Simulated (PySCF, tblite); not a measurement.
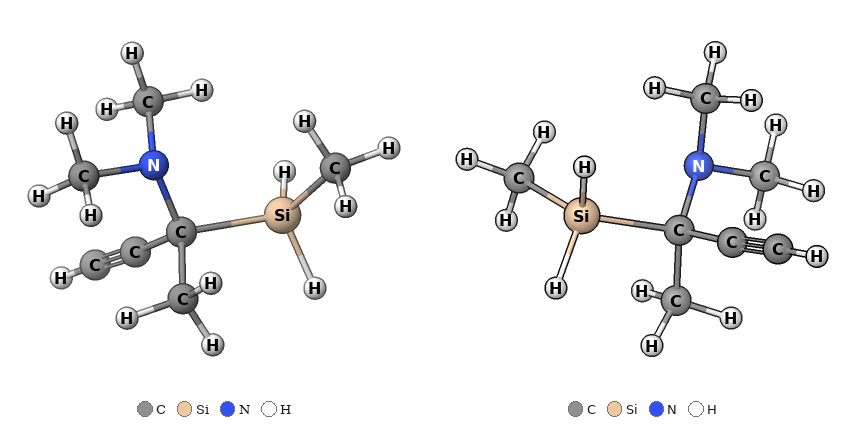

The same structure drawn twice, from different directions.

The computed structure is the end point of a GFN2-xTB optimisation. A GFN2-xTB frequency run at this geometry shows a minimum.

Describe the molecule.

The molecule is C₇H₁₅NSi. As SMILES it reads `C#C[C@@](C)([SiH2]C)N(C)C`. It has no ring. Among its groups: tertiary amine, alkyne, Si–H bond. This geometry has C1 symmetry. Coordination: 2 C linear; 5 C tetrahedral; 1 Si tetrahedral; 1 N trigonal pyramidal.

The parts below concern this one geometry. Atoms keep their numbers from picture to picture.

## Quadrupole coupling

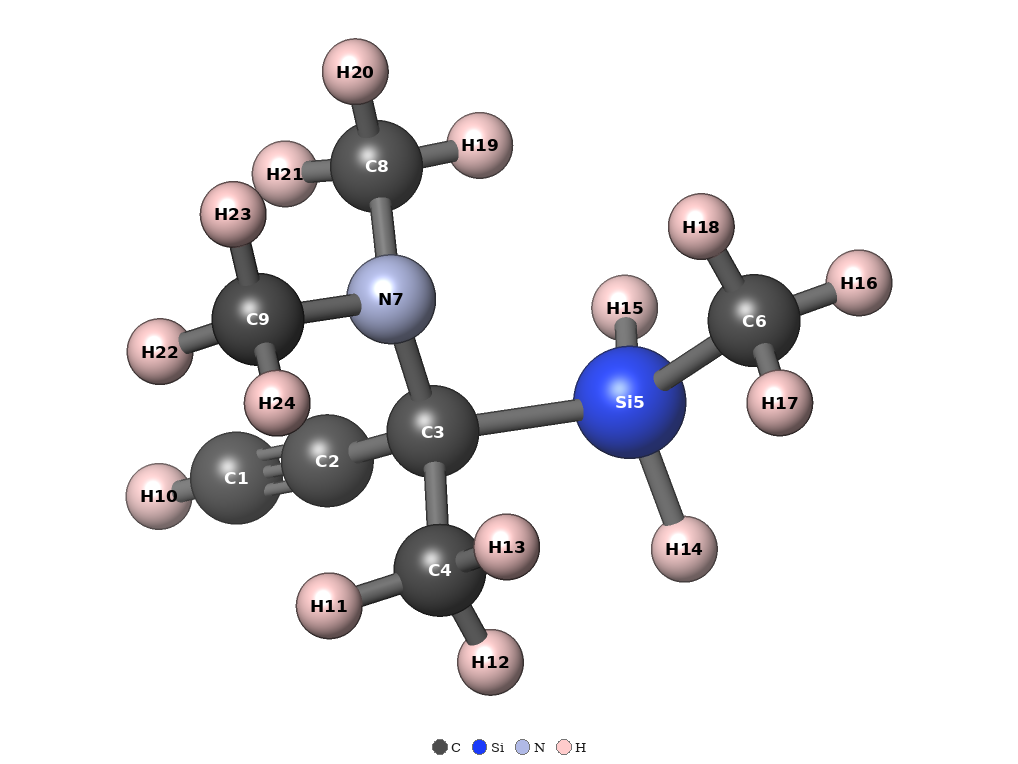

A GFN2-xTB frequency run at this geometry shows a minimum. Electric field gradients from the ground-state density, PBE0/pcSseg-1 (PySCF 2.14.0), non-relativistic apart from any core potentials.

Give the largest field-gradient component, the quadrupole coupling constant and the asymmetry for 14N at N7 (Q = 20.44 mb).

```json
{"atom": "N7", "V_zz (a.u.)": "−1.294", "e²qQ/h (MHz)": "−6.22", "η": "0.10"}
```

## Electronic properties

A GFN2-xTB frequency run at this geometry shows a minimum. Method: PBE0/pcSseg-1, gas phase (PySCF 2.14.0).

> Estimate the HOMO energy (Kohn–Sham orbital).

−6.32 eV.

> Give the dipole moment at this level.

0.76 D.

> Give the HOMO–LUMO gap at this level.

7.15 eV.

## NMR shielding

The questions are on isotropic NMR shieldings of the C atoms. A GFN2-xTB frequency run at this geometry shows a minimum. Properties computed with GIAO PBE0/pcSseg-1 NMR shielding, non-relativistic, gas phase (PySCF 2.14.0).

List the isotropic NMR shieldings of the C atoms.

| atom | σ (ppm) |
| --- | --- |
| C1 | 105.2 |
| C2 | 99.4 |
| C3 | 141.3 |
| C4 | 160.1 |
| C6 | 197.1 |
| C8 | 141.1 |
| C9 | 147.9 |

The geometry is semi-empirical. Around Si such bond lengths and angles can be off by a tenth of an ångström or more and by several degrees, and values that hang on the shape move with them.

Wall-clock with 24 atoms in the input: PBE0/pcSseg-1 NMR shielding in PySCF, 2.1 min, on one thread of Arm Neoverse N1. The hosts were shared with other jobs.
